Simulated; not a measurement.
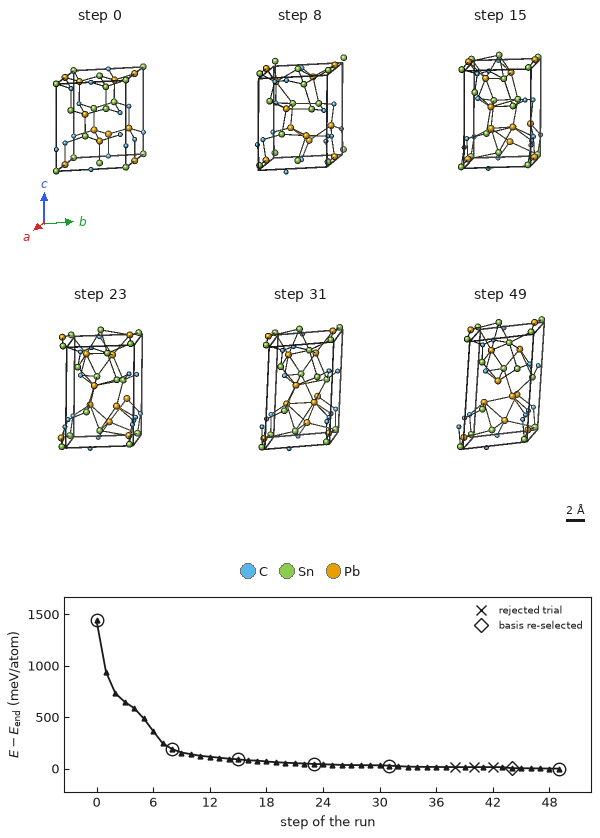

Frames of a relaxation of a crystal of SnPbC (a generated structure, set up in P1) (coarse preliminary run), marked on the history of the run. The picture is a ball-and-stick view of the cell of the calculation, seen slightly off an axis.

Case: elements placed on the diamond lattice at random.

Method: DFT PBE, scalar-relativistic, plane waves, PAW. Set-up: plane-wave cutoff 420 eV; k-point mesh 2 × 2 × 2; occupations gaussian; smearing width 0.1 eV; mesh shifted by (0.5, 0.5, 0.5); no spin polarisation; cell and atoms relaxed; force threshold 0.04 eV/Å; at most 50 steps.

**What happens along the run?**

The relaxation stopped without meeting its thresholds, so the last structure isn't shown to be converged. The energy falls by 1441 meV per atom in 45 accepted moves (49 points after the start). Largest force component: 7 eV/Å at the start, 0.15 eV/Å at the end. Pressure: 13.12 GPa at the start and −0.05 GPa at the end. The line search rejected the trial steps at points 38, 40, 42 of the run. The SCF was repeated once at an unchanged geometry on a basis and grid sized afresh for the cell, which shifted the energy by 9.8 meV per atom at most. The atom that moves furthest relative to the cell is a Sn atom (2.32 Å roughly along [2 3 −1]). Largest moves by element: Sn 2.32 Å, Pb 2.28 Å, C 1.54 Å. The drawn cell changes as follows: a 8.175 → 7.164 Å (−12.4 %), b 8.175 → 7.363 Å (−9.9 %), c 10.012 → 12.405 Å (+23.9 %), α 90.0° → 82.2°, β 90.0° → 90.2°, γ 120.0° → 111.0°; the volume changes by +4.4 %. Near-neighbour distances that change, for instance: C–Pb 2.512 → 4.581 Å, Pb–Sn 2.495 → 4.436 Å, Pb–Sn 2.512 → 4.449 Å, C–Pb 2.504 → 4.395 Å. New bonds form: C–C (2.45 → 1.32 Å), C–C (2.47 → 1.29 Å), C–C (2.50 → 1.32 Å), C–C (2.52 → 1.32 Å). Bonds break: C–Pb (2.50 → 4.39 Å), C–Pb (2.51 → 4.58 Å), C–Pb (2.52 → 3.79 Å), Pb–Pb (2.49 → 3.56 Å). Bond angles that change, for instance: Sn–Pb–Sn 110.9° → 62.3°, Sn–Sn–Pb 111.9° → 63.6°, C–Pb–Pb 108.1° → 153.3°. The space group stays P1 (No. 1). From step 0 to 8: C and Pb atoms move most (0.88 Å), volume +2.8 %, energy −1250 meV per atom. From step 8 to 15: a Pb atom moves most (0.96 Å), volume +1.3 %, energy −100 meV per atom. From step 15 to 23: a Pb atom moves most (1.25 Å), volume −0.2 %, energy −44.8 meV per atom. From step 23 to 31: a Pb atom moves most (1.03 Å), volume −1.2 %, energy −16.6 meV per atom. From step 31 to 49: a Sn atom moves most (0.73 Å), volume +1.7 %, energy −29.3 meV per atom.

| step | E − E(0), meV/atom | largest force component, eV/Å | pressure, GPa | volume, Å³/atom | note |
| --- | --- | --- | --- | --- | --- |
| 0 | 0.00 | 7.0363 | 13.12 | 24.141 |  |
| 1 | -499.43 | 3.3308 | 3.23 | 25.411 |  |
| 2 | -709.07 | 1.5751 | 1.73 | 25.014 |  |
| 3 | -792.72 | 1.1361 | 1.07 | 24.891 |  |
| 4 | -853.64 | 1.5281 | 0.62 | 24.570 |  |
| 5 | -952.77 | 2.3036 | 0.24 | 24.405 |  |
| 6 | -1075.03 | 3.3660 | 1.82 | 24.212 |  |
| 7 | -1193.58 | 2.4786 | 2.23 | 24.263 |  |
| 8 | -1249.98 | 1.2586 | 1.65 | 24.821 |  |
| 9 | -1284.04 | 0.4760 | 0.17 | 25.571 |  |
| 10 | -1300.06 | 0.3715 | 0.07 | 25.601 |  |
| 12 | -1325.20 | 0.7877 | 0.01 | 25.476 |  |
| 14 | -1344.25 | 0.3124 | -0.01 | 25.234 |  |
| 16 | -1360.03 | 0.4509 | 0.00 | 25.048 |  |
| 18 | -1371.31 | 0.5751 | 0.17 | 24.992 |  |
| 20 | -1383.33 | 0.5255 | -0.21 | 25.128 |  |
| 22 | -1391.51 | 0.3179 | 0.00 | 25.074 |  |
| 24 | -1398.32 | 0.2785 | 0.04 | 25.049 |  |
| 26 | -1404.46 | 0.1463 | 0.07 | 24.970 |  |
| 28 | -1407.15 | 0.2107 | 0.05 | 24.923 |  |
| 31 | -1411.54 | 0.1789 | -0.06 | 24.767 |  |
| 33 | -1421.57 | 0.2285 | 0.15 | 24.652 |  |
| 35 | -1424.14 | 0.2792 | -0.02 | 24.815 |  |
| 37 | -1425.51 | 0.1219 | -0.09 | 24.843 |  |
| 39 | -1426.15 | 0.0449 | -0.01 | 24.832 |  |
| 41 | -1426.23 | 0.0434 | -0.02 | 24.849 |  |
| 43 | -1426.34 | 0.0201 | 0.00 | 24.832 |  |
| 45 | -1436.95 | 0.0342 | 0.26 | 24.938 |  |
| 47 | -1439.13 | 0.0429 | 0.11 | 25.063 |  |
| 49 | -1440.80 | 0.1541 | -0.05 | 25.196 |  |

The PBE cell relaxation behind this (24 atoms in its input) lasted 10 min of wall time on 4 threads of Intel Xeon Platinum 8488C (Sapphire Rapids), with a peak memory of 2.1 GiB. Command: `dft run input.yaml --threads 4 --pin off --max-ram 9216MiB --backend cpu --events-out ev --progress --plain --runs-dir out`. The host was shared, and the program was a development build.
